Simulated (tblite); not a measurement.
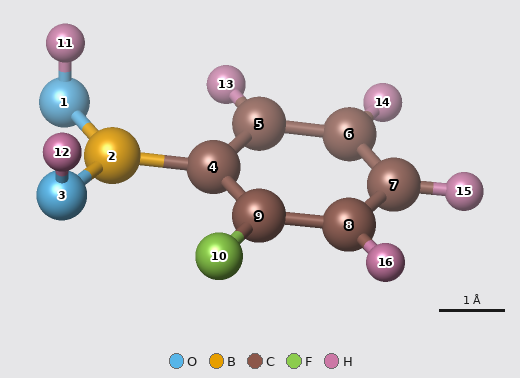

The input geometry (ball-and-stick view, seen at a tilt; atoms are numbered from 1 in the order of the input). Bond lengths as drawn: B–C 1.57 Å, B–O 1.46 to 1.49 Å, C–C 1.38 to 1.43 Å, C–F 1.35 Å, C–H 1.07 to 1.09 Å and H–O 0.98 to 0.99 Å.

# Run report: C6H6BFO2, geometry relaxation (part 1 of 2)

- system: C6H6BFO2 (2-fluorophenylboronic acid)
- method: GFN2-xTB geometry optimisation, gas phase (tblite 0.8.0)

**Input file**
```
{"job": {"kind": "relax", "xc": "GFN2-xTB", "basis": "xTB"}, "charge": 0, "multiplicity": 1}
O      2.724500    -1.336200     0.009600
B      1.992200    -0.049100    -0.153100
O      2.796500     1.161600    -0.296700
C      0.420500    -0.005500    -0.140900
C     -0.300700    -1.220100     0.057200
C     -1.706400    -1.205600     0.049400
C     -2.386500     0.005100    -0.106000
C     -1.670500     1.202300    -0.256000
C     -0.273700     1.183600    -0.275800
F      0.361000     2.366400    -0.433900
H      2.839300    -1.434800     0.983800
H      2.924200     1.491600     0.621600
H      0.204800    -2.160100     0.183500
H     -2.235500    -2.130600     0.177900
H     -3.476600     0.023400    -0.084600
H     -2.228400     2.125900    -0.358800
```

The first line tells a small driver script what to run in tblite; the rest is the geometry in Å.

Run as:
```bash
OMP_NUM_THREADS=1 python <driver script> task.json out
```

**The program's output**
```
step      E/eV     max force
  0    -816.89894    2.765
  1    -817.20244    1.724
  2    -817.32745    0.961
  3    -817.35135    0.701
  4    -817.39126    0.420
  5    -817.40613    0.463
  6    -817.46002    0.589
  7    -817.50557    0.763
  8    -817.56330    1.083
  9    -817.62589    0.676
 10    -817.66502    1.409
 11    -817.71068    1.087
 12    -817.74589    0.589
 13    -817.79096    1.163
 14    -817.83101    0.761
 15    -817.89527    0.529
 16    -817.93107    0.439
 17    -817.95070    1.187
 18    -817.98953    0.687
 19    -818.01747    0.497
 20    -818.07661    0.575
 21    -818.09700    0.517
 22    -818.13331    0.513
 23    -818.17104    1.041
 24    -818.19163    0.459
 25    -818.20855    0.415
 26    -818.23849    0.694
 27    -818.25495    0.398
 28    -818.27906    0.298
 29    -818.29859    0.438
 30    -818.30892    0.383
 31    -818.31978    0.559
 32    -818.32348    0.458
 33    -818.32849    0.140
 34    -818.33088    0.158
 35    -818.33408    0.156
 36    -818.33608    0.111
 37    -818.33749    0.081
 38    -818.33833    0.070
 39    -818.33938    0.119
 40    -818.34072    0.143
 41    -818.34237    0.128
 42    -818.34407    0.121
 43    -818.34576    0.124
 44    -818.34759    0.178
 45    -818.34964    0.194
 46    -818.35170    0.153
 47    -818.35379    0.124
 48    -818.35594    0.117
 49    -818.35770    0.103
 50    -818.35872    0.096
 51    -818.35946    0.080
 52    -818.36026    0.083
 53    -818.36102    0.078
 54    -818.36149    0.043
 55    -818.36171    0.035
 56    -818.36187    0.038
 57    -818.36209    0.045
 58    -818.36233    0.042
 59    -818.36253    0.035
 60    -818.36266    0.029
 61    -818.36277    0.027
 62    -818.36289    0.027
 63    -818.36301    0.025
 64    -818.36310    0.023
 65    -818.36318    0.020
 66    -818.36327    0.018
 67    -818.36338    0.021
 68    -818.36347    0.024
 69    -818.36352    0.020
 70    -818.36356    0.018
 71    -818.36359    0.014
 72    -818.36362    0.011
 73    -818.36364    0.011
 74    -818.36366    0.012
 75    -818.36369    0.012
 76    -818.36371    0.012
 77    -818.36373    0.011
 78    -818.36375    0.010
```

**Trajectory as extended XYZ (Å, eV, eV/Å), 14 of the 79 frames kept, from step=0 to step=78**
```
16
Properties=species:S:1:pos:R:3:forces:R:3 step=0 energy=-816.89894
O     2.7245   -1.3362    0.0096   -1.3100   2.1030   1.2280
B     1.9922   -0.0491   -0.1531    2.2550  -0.1060  -0.1570
O     2.7965    1.1616   -0.2967   -1.2070  -1.7110   1.6810
C     0.4205   -0.0055   -0.1409    0.6200  -1.3470   0.2120
C    -0.3007   -1.2201    0.0572   -1.1180   1.2400  -0.3530
C    -1.7064   -1.2056    0.0494    0.9980   0.6100   0.0060
C    -2.3865    0.0051   -0.1060    0.5180   0.1700   0.0690
C    -1.6705    1.2023   -0.2560   -0.3380  -0.5620   0.0660
C    -0.2737    1.1836   -0.2758   -1.1850   0.1940  -0.1110
F     0.3610    2.3664   -0.4339   -0.1140  -0.3830   0.0940
H     2.8393   -1.4348    0.9838    0.0690  -0.1320  -1.3260
H     2.9242    1.4916    0.6216    0.0660  -0.0760  -1.3100
H     0.2048   -2.1601    0.1835    0.2590   0.1000  -0.0440
H    -2.2355   -2.1306    0.1779   -0.1720  -0.0900   0.0150
H    -3.4766    0.0234   -0.0846    0.3920   0.0320  -0.0620
H    -2.2284    2.1259   -0.3588    0.2680  -0.0430  -0.0070
16
Properties=species:S:1:pos:R:3:forces:R:3 step=6 energy=-817.46002
O     2.6021   -1.2651    0.0699   -0.3400  -0.3270   0.3520
B     1.9876   -0.0480   -0.0947    0.3350  -0.2070   0.0540
O     2.7335    1.0737   -0.2050   -0.0190   0.2260   0.1410
C     0.4187   -0.0321   -0.1843    0.1660   0.2150   0.0040
C    -0.3126   -1.1904    0.0208    0.0210  -0.2290  -0.0070
C    -1.6848   -1.1808    0.0575   -0.3690  -0.0130  -0.0700
C    -2.3805    0.0049   -0.0920   -0.0650  -0.0750  -0.0490
C    -1.6837    1.1826   -0.2535   -0.4030   0.0790  -0.0390
C    -0.3159    1.1392   -0.2905    0.3290   0.1040  -0.0730
F     0.3323    2.3065   -0.4190    0.1810   0.3990  -0.0700
H     2.9262   -1.5013    0.9355    0.3290   0.0930  -0.2730
H     2.9958    1.5847    0.5483    0.1580   0.1410  -0.0730
H     0.2307   -2.1033    0.1574    0.1160  -0.3020  -0.0450
H    -2.2278   -2.0964    0.1801   -0.1290  -0.2680   0.0950
H    -3.4553    0.0171   -0.0920   -0.1660  -0.0310   0.0530
H    -2.1814    2.1266   -0.3614   -0.1450   0.1950   0.0000
16
Properties=species:S:1:pos:R:3:forces:R:3 step=12 energy=-817.74589
O     2.4056   -1.3329    0.2565   -0.0280   0.0450   0.2650
B     1.9826   -0.0722   -0.0033   -0.0130   0.3200   0.1320
O     2.6884    1.0705   -0.0710   -0.1580  -0.4380  -0.2470
C     0.4154   -0.0297   -0.2230   -0.3090  -0.0690   0.0620
C    -0.3208   -1.2037   -0.0274   -0.2130   0.0760   0.0180
C    -1.7072   -1.1953    0.0404    0.0630   0.1210  -0.0950
C    -2.4067    0.0030   -0.0991    0.1720   0.0460  -0.0870
C    -1.7063    1.1926   -0.2735    0.0470  -0.1190  -0.0500
C    -0.3192    1.1440   -0.3256   -0.2060   0.1650   0.0750
F     0.3300    2.3315   -0.4254   -0.0680  -0.0780  -0.0730
H     3.1510   -1.5494    0.8056    0.5140   0.2230  -0.1820
H     3.1348    1.7187    0.4474    0.1840  -0.2080   0.2210
H     0.2614   -2.1083    0.1036   -0.3060   0.0390  -0.0660
H    -2.2520   -2.1198    0.2109    0.1190   0.1890  -0.0680
H    -3.4933   -0.0003   -0.0780    0.2420   0.0690   0.0620
H    -2.1791    2.1693   -0.3611   -0.0410  -0.3800   0.0310
16
Properties=species:S:1:pos:R:3:forces:R:3 step=18 energy=-817.98953
O     2.4311   -1.2926    0.4587   -0.3880   0.1220   0.0120
B     1.9594   -0.0903    0.0680   -0.0920   0.4440  -0.1070
O     2.6884    1.0415   -0.1400    0.0940   0.2500   0.3860
C     0.3920   -0.0148   -0.1622    0.0430  -0.2510  -0.0250
C    -0.3553   -1.1917   -0.0300    0.0060   0.0210  -0.0360
C    -1.7331   -1.1896   -0.0034    0.2150  -0.0540   0.1010
C    -2.4008    0.0064   -0.1340   -0.1120   0.0600   0.1830
C    -1.7086    1.1871   -0.3011    0.1350   0.1010   0.0670
C    -0.3216    1.1773   -0.3123   -0.1430  -0.1770  -0.0910
F     0.3214    2.3628   -0.4664   -0.1420  -0.3340   0.1260
H     3.3542   -1.3824    0.6445    0.5760   0.0340   0.0600
H     3.2140    1.5246    0.5041   -0.0360  -0.5860  -0.3560
H     0.1397   -2.1448    0.0724    0.2830   0.1550   0.0400
H    -2.2561   -2.1098    0.1856   -0.1770  -0.0930  -0.1300
H    -3.4664    0.0356   -0.0452   -0.4040   0.0170  -0.0990
H    -2.2735    2.0988   -0.3616    0.1400   0.2940  -0.1290
16
Properties=species:S:1:pos:R:3:forces:R:3 step=24 energy=-818.19163
O     2.4973   -1.1826    0.5550   -0.2490  -0.2390  -0.1880
B     1.9404   -0.0500    0.0536   -0.0780   0.0030   0.3280
O     2.6373    1.0936   -0.1154   -0.2410   0.3010   0.0090
C     0.3694   -0.0414   -0.1387    0.0520   0.0300  -0.1890
C    -0.3790   -1.2093   -0.0208    0.0850  -0.0550   0.0600
C    -1.7604   -1.1867    0.0032    0.0260  -0.0820   0.0350
C    -2.4441    0.0132   -0.1000   -0.0120  -0.0560  -0.1720
C    -1.7408    1.1847   -0.2928    0.0880   0.0120   0.0740
C    -0.3611    1.1321   -0.3055    0.1800   0.0710   0.0630
F     0.2943    2.2981   -0.4527    0.0270   0.2000  -0.0370
H     3.4491   -1.2464    0.5865    0.1190   0.1400   0.1070
H     3.3567    1.2663    0.4820    0.4180  -0.1090  -0.1560
H     0.1786   -2.1282    0.0769   -0.1560  -0.0780   0.0330
H    -2.3023   -2.1099    0.1162   -0.0970  -0.0870   0.0230
H    -3.5197    0.0475   -0.0628   -0.1080  -0.0880   0.0110
H    -2.2310    2.1369   -0.4075   -0.0560   0.0360  -0.0020
16
Properties=species:S:1:pos:R:3:forces:R:3 step=30 energy=-818.30892
O     2.4890   -1.1914    0.4782   -0.0020  -0.2160   0.0000
B     1.9219   -0.0217    0.1030   -0.0080  -0.0930  -0.0660
O     2.5832    1.1441    0.0105    0.2750   0.2180   0.1530
C     0.3700   -0.0378   -0.1423   -0.1100   0.0470   0.1690
C    -0.3830   -1.2064   -0.0114    0.0690  -0.1290  -0.0020
C    -1.7637   -1.1985   -0.0009    0.0000   0.0030  -0.0660
C    -2.4394    0.0011   -0.1323   -0.0640   0.0250   0.1170
C    -1.7302    1.1764   -0.2848   -0.1190   0.0560  -0.1020
C    -0.3510    1.1418   -0.2917   -0.0320  -0.0100  -0.0800
F     0.2835    2.3206   -0.4508    0.0320  -0.0060   0.0340
H     3.4300   -1.1901    0.6380    0.1550   0.0120   0.0530
H     3.4851    1.1952    0.3381   -0.1130  -0.0710  -0.1780
H     0.1420   -2.1418    0.0958    0.0910  -0.0060   0.0370
H    -2.3251   -2.1157    0.1138    0.1050   0.0190  -0.0060
H    -3.5148    0.0118   -0.0790   -0.1180   0.0870  -0.0870
H    -2.2127    2.1304   -0.4070   -0.1600   0.0620   0.0230
16
Properties=species:S:1:pos:R:3:forces:R:3 step=36 energy=-818.33608
O     2.5100   -1.2011    0.4516    0.1030  -0.0160  -0.0060
B     1.9233   -0.0214    0.1178    0.0300   0.0000   0.0370
O     2.5915    1.1501    0.0682    0.0410  -0.0150  -0.0290
C     0.3604   -0.0311   -0.1131    0.0200   0.0230   0.0670
C    -0.3821   -1.2094    0.0002   -0.0310   0.0570  -0.0010
C    -1.7653   -1.1958   -0.0108    0.0070   0.0230   0.0250
C    -2.4520    0.0026   -0.1345    0.0000  -0.0140  -0.0370
C    -1.7501    1.1826   -0.2993    0.0240   0.0090   0.0460
C    -0.3670    1.1441   -0.2890   -0.0040   0.0010  -0.0030
F     0.2808    2.3173   -0.4440   -0.0380   0.0000   0.0200
H     3.4474   -1.1659    0.6564   -0.0950  -0.0360  -0.0450
H     3.5290    1.1511    0.2673   -0.0520  -0.0220  -0.0230
H     0.1510   -2.1426    0.1110   -0.0050   0.0710   0.0330
H    -2.3139   -2.1185    0.1041    0.0010  -0.0100  -0.0220
H    -3.5319    0.0199   -0.1021    0.0200  -0.0130  -0.0390
H    -2.2463    2.1360   -0.4066   -0.0230  -0.0590  -0.0230
16
Properties=species:S:1:pos:R:3:forces:R:3 step=42 energy=-818.34407
O     2.5178   -1.2162    0.4352   -0.0540   0.0610  -0.0050
B     1.9306   -0.0269    0.1310   -0.0520   0.0380   0.0110
O     2.6004    1.1426    0.0694    0.0470  -0.0390  -0.0110
C     0.3621   -0.0134   -0.0773   -0.0300   0.0060  -0.0220
C    -0.3854   -1.1876    0.0223    0.0480  -0.0430   0.0630
C    -1.7674   -1.1934   -0.0068    0.0360  -0.0170  -0.0340
C    -2.4580   -0.0017   -0.1483    0.0120   0.0020   0.0380
C    -1.7548    1.1800   -0.2900   -0.0250   0.0010  -0.0810
C    -0.3712    1.1545   -0.2711   -0.0220   0.0440   0.0630
F     0.2653    2.3319   -0.4294   -0.0010   0.0420   0.0240
H     3.4528   -1.1880    0.6416    0.0020  -0.0270  -0.0500
H     3.5436    1.1353    0.2344   -0.0040  -0.0030  -0.0070
H     0.1614   -2.1073    0.1407    0.0060  -0.1100   0.0490
H    -2.3066   -2.1245    0.0867    0.0150   0.0090  -0.0010
H    -3.5376    0.0136   -0.1386    0.0010  -0.0130  -0.0380
H    -2.2681    2.1189   -0.4225    0.0200   0.0490   0.0010
```

The GFN2-xTB geometry optimisation behind this (16 atoms in its input) took 0.53 s of wall time on one thread of Arm Neoverse V1. The host was shared with other jobs, which can slow a run.
